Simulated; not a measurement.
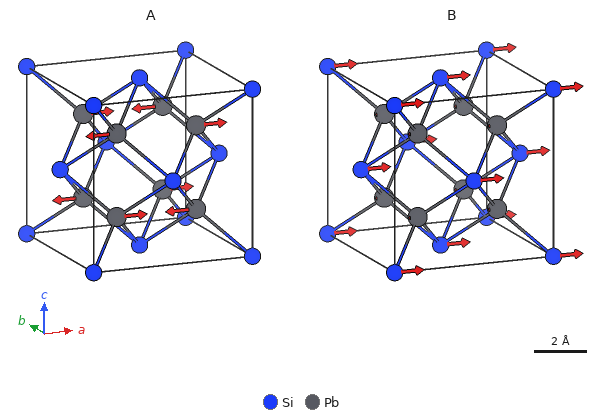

Modes of solid SiPb$_{2}$ (a generated structure) at a fixed volume, space group Fm-3m (No. 225), at the zone centre (one member of each degenerate set). The red arrows give the relative displacements of the atoms. The picture is a ball-and-stick view of the conventional cell (4 times the calculation's cell), seen slightly off an axis. Lengths and directions refer to the drawn axes.

All numbers below come from an electronic-structure code, DFT PBEsol, scalar-relativistic, plane waves, PAW.

The frequencies depend somewhat on the k-mesh and the smearing.

Give the symmetry species and the selection rules of each.

A is T₂g, Raman-active by symmetry (93 cm⁻¹). B is T₁u, infrared-active by symmetry (215 cm⁻¹). The crystal has a centre of inversion, so no mode is both. In a metal the free carriers screen the infrared response.

Time and hardware: the PBEsol phonon run behind this took 4 min (wall time) on one thread of Arm Neoverse N1. The host was shared with other jobs. The program was a development build.
